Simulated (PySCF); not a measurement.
**Si2PH7O: geometry relaxation**

The run: geometry relaxation of Si2PH7O, SMILES OP([SiH3])[SiH3]. Method and program: PBE0-D3(BJ)/def2-SVPD geometry optimisation, gas phase (PySCF 2.14.0).

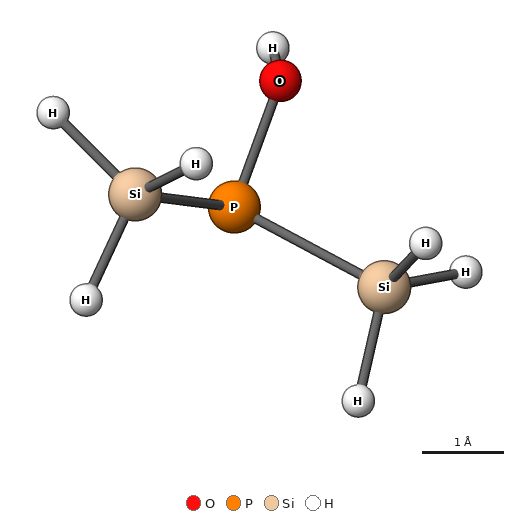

Fig. 1: The input geometry (ball-and-stick view, seen at a tilt).

Results in brief:

- outcome: converged
- total energy: −998.988048 hartree
- dipole moment: 0.63 D
- point group: Cs
- hardware: 1 CPU thread, shared host
- wall time: 75 s
- peak memory: 0.64 GiB

Input:
```
{"job": {"xc": "PBE0", "basis": "def2-SVPD", "d3": "d3bj", "grid": 2, "kind": "geom"}, "charge": 0, "multiplicity": 1}
O      0.599835    -0.335867     1.778907
P     -0.378972    -0.848260     0.523435
Si    -1.430359     1.096961     0.156366
Si     1.197082    -0.854967    -1.067559
H      0.482554    -0.880000     2.559615
H     -2.300204     0.885314    -0.999400
H     -0.532149     2.230299    -0.086207
H     -2.222918     1.378271     1.357112
H      1.846581     0.443481    -1.274766
H      2.209007    -1.829421    -0.652193
H      0.529542    -1.285813    -2.295310
```

The first line tells a small driver script what to run in PySCF; the rest is the geometry in Å.

Run as:
```bash
OMP_NUM_THREADS=1 python <driver script> task.json out
```

Output:
```
step   0  E = -998.98418237  max force = 0.014813
step   1  E = -998.98763616  max force = 0.005199
step   2  E = -998.98785912  max force = 0.000678
step   3  E = -998.98791970  max force = 0.000561
step   4  E = -998.98797817  max force = 0.000697
step   5  E = -998.98801487  max force = 0.000498
step   6  E = -998.98803927  max force = 0.000299
step   7  E = -998.98804817  max force = 0.000173
optimisation converged
```

Trajectory as extended XYZ (Å, eV, eV/Å), 8 frames, from step=0 to step=7:
```
11
Properties=species:S:1:pos:R:3:forces:R:3 step=0 energy=-27183.74421
O     0.5998   -0.3359    1.7789    0.6206   0.3693   0.7617
P    -0.3790   -0.8483    0.5234   -0.5357  -0.5326  -0.2831
Si   -1.4304    1.0970    0.1564    0.2011  -0.2007  -0.0118
Si    1.1971   -0.8550   -1.0676   -0.2249   0.1176   0.1433
H     0.4825   -0.8800    2.5596   -0.0287  -0.1050   0.1102
H    -2.3002    0.8853   -0.9994   -0.4062  -0.0225  -0.4955
H    -0.5322    2.2303   -0.0862    0.3599   0.3844  -0.1148
H    -2.2229    1.3783    1.3571   -0.3239   0.0710   0.4035
H     1.8466    0.4435   -1.2748    0.2126   0.4876  -0.0718
H     2.2090   -1.8294   -0.6522    0.3346  -0.3930   0.1238
H     0.5295   -1.2858   -2.2953   -0.2095  -0.1762  -0.5654
11
Properties=species:S:1:pos:R:3:forces:R:3 step=1 energy=-27183.83820
O     0.6533   -0.2992    1.8951   -0.0826   0.0546  -0.2674
P    -0.3528   -0.8623    0.6230    0.0556  -0.0023   0.1144
Si   -1.4003    1.0880    0.1394   -0.0819   0.0724   0.0728
Si    1.1647   -0.8189   -1.0602    0.1229  -0.0676  -0.0037
H     0.5760   -0.8907    2.6483   -0.0270  -0.0666   0.0452
H    -2.2631    0.8789   -1.0650    0.0593  -0.0509   0.0088
H    -0.4542    2.2169   -0.1169   -0.0023  -0.0262   0.0183
H    -2.2692    1.4101    1.3114    0.0115   0.0410  -0.0280
H     1.8149    0.5142   -1.2494   -0.0146  -0.0136   0.0287
H     2.2009   -1.8418   -0.7241    0.0089   0.0338  -0.0324
H     0.4752   -1.2173   -2.3260   -0.0499   0.0255   0.0432
11
Properties=species:S:1:pos:R:3:forces:R:3 step=2 energy=-27183.84426
O     0.6531   -0.2931    1.8820   -0.0149  -0.0136  -0.0167
P    -0.3553   -0.8674    0.6250    0.0167   0.0126   0.0190
Si   -1.4016    1.0863    0.1460   -0.0349   0.0038   0.0000
Si    1.1672   -0.8222   -1.0552    0.0125  -0.0256  -0.0189
H     0.5780   -0.8839    2.6378    0.0122   0.0074   0.0140
H    -2.2431    0.8594   -1.0679    0.0116  -0.0142  -0.0117
H    -0.4488    2.2079   -0.1091    0.0084  -0.0046   0.0145
H    -2.2809    1.4248    1.3042    0.0043   0.0126  -0.0101
H     1.8121    0.5138   -1.2322    0.0011   0.0011   0.0203
H     2.2087   -1.8451   -0.7421    0.0013   0.0097  -0.0115
H     0.4558   -1.2025   -2.3129   -0.0183   0.0108   0.0010
11
Properties=species:S:1:pos:R:3:forces:R:3 step=3 energy=-27183.84591
O     0.6574   -0.2915    1.8845    0.0063  -0.0124   0.0289
P    -0.3533   -0.8703    0.6332    0.0079  -0.0006   0.0212
Si   -1.4005    1.0813    0.1451   -0.0024  -0.0147  -0.0232
Si    1.1628   -0.8215   -1.0532   -0.0240   0.0026  -0.0148
H     0.5879   -0.8781    2.6446    0.0068   0.0157  -0.0098
H    -2.2236    0.8421   -1.0791    0.0004   0.0014  -0.0065
H    -0.4415    2.1984   -0.1046    0.0046   0.0046   0.0083
H    -2.2913    1.4316    1.2900   -0.0062   0.0006  -0.0021
H     1.8079    0.5160   -1.2152    0.0075   0.0024   0.0091
H     2.2059   -1.8483   -0.7629   -0.0002  -0.0058  -0.0065
H     0.4336   -1.1817   -2.3069   -0.0007   0.0062  -0.0047
11
Properties=species:S:1:pos:R:3:forces:R:3 step=4 energy=-27183.84750
O     0.6686   -0.2867    1.8934    0.0198   0.0071   0.0305
P    -0.3469   -0.8737    0.6510    0.0013  -0.0128   0.0221
Si   -1.3975    1.0714    0.1416    0.0254  -0.0187  -0.0260
Si    1.1528   -0.8185   -1.0507   -0.0359   0.0244  -0.0006
H     0.6069   -0.8670    2.6588   -0.0033   0.0060  -0.0153
H    -2.1911    0.8156   -1.0988   -0.0078   0.0128   0.0001
H    -0.4334    2.1871   -0.0962   -0.0028   0.0078   0.0012
H    -2.3110    1.4338    1.2641   -0.0145  -0.0100   0.0023
H     1.8065    0.5173   -1.1897    0.0092  -0.0006  -0.0024
H     2.1929   -1.8581   -0.7994   -0.0034  -0.0169  -0.0041
H     0.3973   -1.1432   -2.2987    0.0120   0.0010  -0.0078
11
Properties=species:S:1:pos:R:3:forces:R:3 step=5 energy=-27183.84850
O     0.6818   -0.2785    1.9012    0.0183   0.0175   0.0126
P    -0.3386   -0.8743    0.6674   -0.0013  -0.0117   0.0109
Si   -1.3954    1.0629    0.1391    0.0256  -0.0112  -0.0124
Si    1.1443   -0.8163   -1.0494   -0.0221   0.0218   0.0085
H     0.6252   -0.8541    2.6703   -0.0064  -0.0022  -0.0085
H    -2.1652    0.7968   -1.1142   -0.0083   0.0128   0.0030
H    -0.4334    2.1833   -0.0853   -0.0049   0.0048  -0.0019
H    -2.3315    1.4264    1.2426   -0.0127  -0.0125   0.0024
H     1.8141    0.5135   -1.1711    0.0056  -0.0022  -0.0054
H     2.1748   -1.8731   -0.8316   -0.0056  -0.0157  -0.0027
H     0.3692   -1.1085   -2.2934    0.0119  -0.0013  -0.0064
11
Properties=species:S:1:pos:R:3:forces:R:3 step=6 energy=-27183.84917
O     0.6951   -0.2672    1.9046    0.0090   0.0154  -0.0042
P    -0.3298   -0.8723    0.6791   -0.0010  -0.0031  -0.0042
Si   -1.3959    1.0569    0.1390    0.0089  -0.0017   0.0022
Si    1.1395   -0.8160   -1.0496   -0.0020   0.0062   0.0086
H     0.6418   -0.8391    2.6765   -0.0037  -0.0042   0.0005
H    -2.1494    0.7875   -1.1235   -0.0040   0.0062   0.0029
H    -0.4414    2.1864   -0.0719   -0.0028  -0.0002  -0.0015
H    -2.3511    1.4111    1.2296   -0.0045  -0.0086   0.0015
H     1.8294    0.5044   -1.1601    0.0005  -0.0020  -0.0026
H     2.1551   -1.8923   -0.8563   -0.0052  -0.0071  -0.0008
H     0.3520   -1.0814   -2.2919    0.0048  -0.0009  -0.0024
11
Properties=species:S:1:pos:R:3:forces:R:3 step=7 energy=-27183.84941
O     0.7022   -0.2590    1.9019    0.0019   0.0066  -0.0072
P    -0.3253   -0.8696    0.6809    0.0006   0.0025  -0.0089
Si   -1.3984    1.0555    0.1413   -0.0044   0.0012   0.0054
Si    1.1397   -0.8177   -1.0512    0.0055  -0.0044   0.0029
H     0.6500   -0.8289    2.6754    0.0000  -0.0013   0.0036
H    -2.1492    0.7892   -1.1235   -0.0001   0.0006   0.0014
H    -0.4504    2.1917   -0.0626    0.0000  -0.0022   0.0003
H    -2.3600    1.3983    1.2303    0.0016  -0.0028   0.0011
H     1.8419    0.4964   -1.1585   -0.0016  -0.0008   0.0009
H     2.1447   -1.9053   -0.8643   -0.0025   0.0000   0.0003
H     0.3502   -1.0726   -2.2943   -0.0010   0.0005   0.0003
```

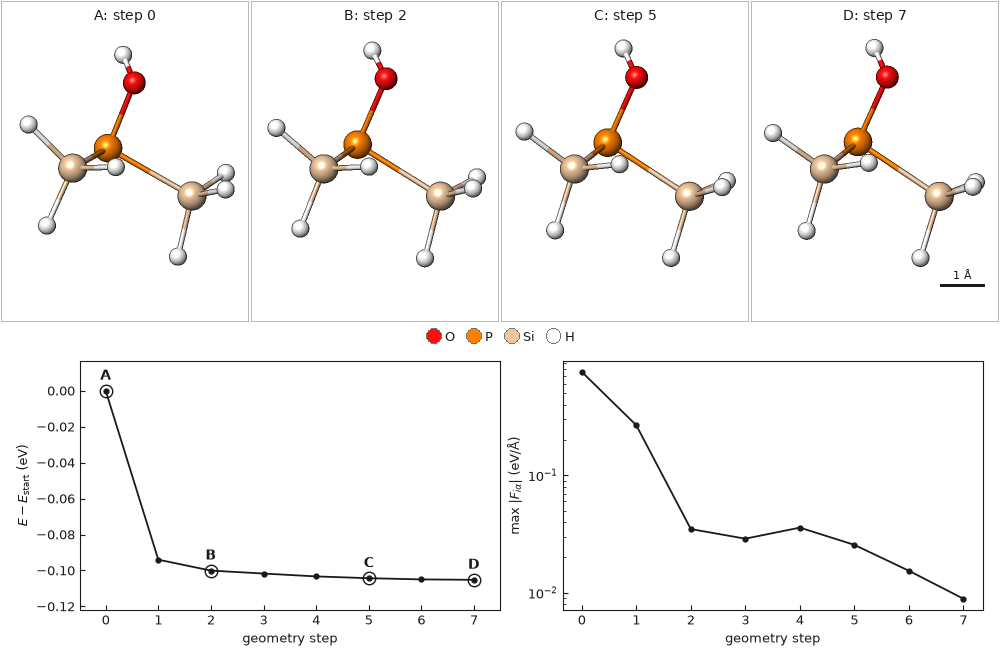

Fig. 2: Frames of the relaxation (ball-and-stick view, seen at a tilt) above the curves, on which the letters mark them (steps are counted from 0).

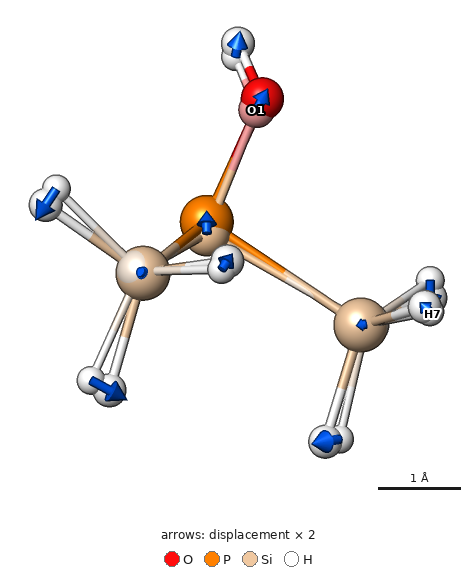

Fig. 3: Start (faint) and end (solid) with the displacements as blue arrows, magnified 2 times (ball-and-stick view, seen at a tilt). The two geometries are laid on each other by the best rigid fit. The energy falls by 0.105 eV in 7 geometry steps. The largest force component goes from 0.76 to 0.0089 eV/Å. The largest move after the best rigid fit is that of H11, 0.26 Å. By element the largest moves are H 0.26 Å, P 0.15 Å, O 0.15 Å, Si 0.07 Å. Among the contacts that change: O1–P2 1.672 → 1.709 Å, Si3–H6 1.462 → 1.495 Å, P2–Si3 2.241 → 2.269 Å, Si3–H7 1.466 → 1.494 Å. Among the angles that change: Si3–P2–Si4 102.5° → 96.0°, P2–O1–H5 111.5° → 109.3°, P2–Si4–H10 106.7° → 108.8°. (Atoms are counted from 1 in the order of the input.)

Hardware used: one thread of Arm Neoverse V1. The machine was shared with other jobs.
